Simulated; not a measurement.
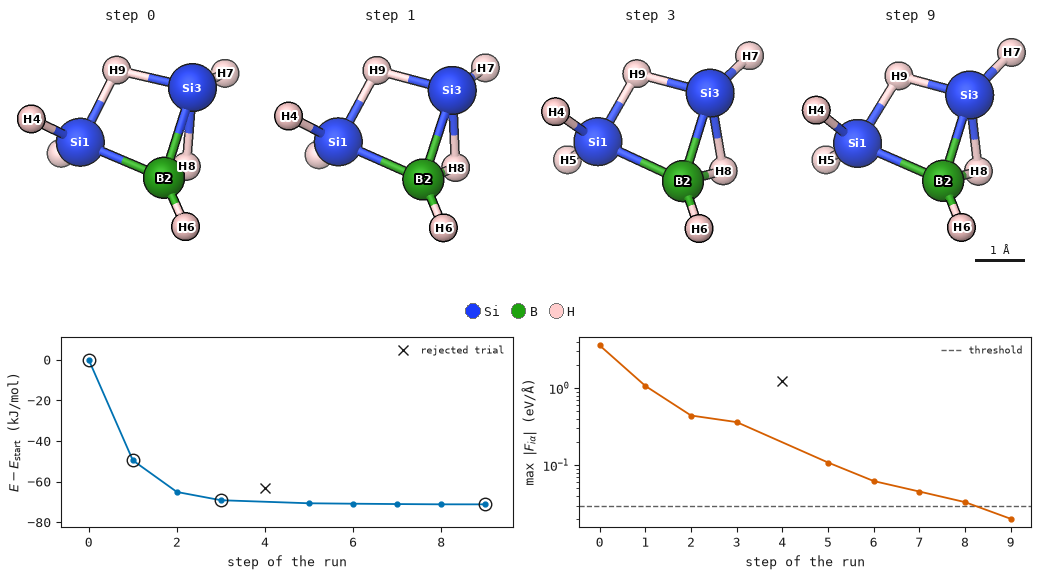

Frames of a relaxation of BSi$_{2}$H$_{6}$ (charge +1), marked on the history of the run. Style: ball-and-stick. Shown at a tilt.

It is one of the separated reactants of a reaction.

All numbers below come from RKS PBE-D4/def2-SVP.

Input file:
```yaml
crystal:
  periodic: [false, false, false]
  atoms:
    - {symbol: Si, position_ang: [-1.007891, 0.594582, -0.578069]}
    - {symbol: B, position_ang: [0.984481, 0.726409, -0.620077]}
    - {symbol: Si, position_ang: [0.796602, -0.750554, 0.711088]}
    - {symbol: H, position_ang: [-1.712679, -0.189693, -1.613198]}
    - {symbol: H, position_ang: [-1.784896, 1.520464, 0.271799]}
    - {symbol: H, position_ang: [1.830594, 1.351015, -1.152839]}
    - {symbol: H, position_ang: [0.851966, -0.446938, 2.156086]}
    - {symbol: H, position_ang: [0.959322, 0.977825, 0.501822]}
    - {symbol: H, position_ang: [-0.882386, -0.650596, 0.556256]}
basis:
  gaussian: {orbitals: def2-SVP}
total_charge: 1
hamiltonian: {xc: pbe, dispersion: d4}
relax: {f_tol: 0.03, max_steps: 250}
```

Run as
```bash
dft run in.yaml --threads 2 --pin off --events-out ev --progress --plain --max-ram 4352MiB
```

### Describe the path.

The energy falls by 71.1 kJ/mol in 8 accepted moves (9 points after the start). The largest force component goes from 3.6 to 0.02 eV/Å. The line search rejected the trial step at point 4 of the run. The atom that moves furthest after the best rigid fit is H7 (0.56 Å). By element the largest moves are H 0.56 Å, Si 0.18 Å, B 0.10 Å. Near-neighbour distances that change, for instance: B2–H8 1.150 → 1.352 Å, B2–Si3 1.997 → 1.900 Å, Si1–H9 1.689 → 1.735 Å, B2–H6 1.179 → 1.202 Å. Among the angles between lasting bonds that change: B2–Si3–H7 119.8° → 146.5°, H7–Si3–H8 84.9° → 103.6°, Si1–B2–H8 88.4° → 100.4°. From step 0 to 1: H8 moves most (0.20 Å), energy −49.5 kJ/mol. From step 1 to 3: H7 moves most (0.34 Å), energy −19.6 kJ/mol. From step 3 to 9: H7 moves most (0.14 Å), energy −2.03 kJ/mol.

Cost: the run behind this (9 atoms in its input) needed 11 s of wall time on 2 threads of Arm Neoverse V2. The host was shared with other jobs. The program was a development build.
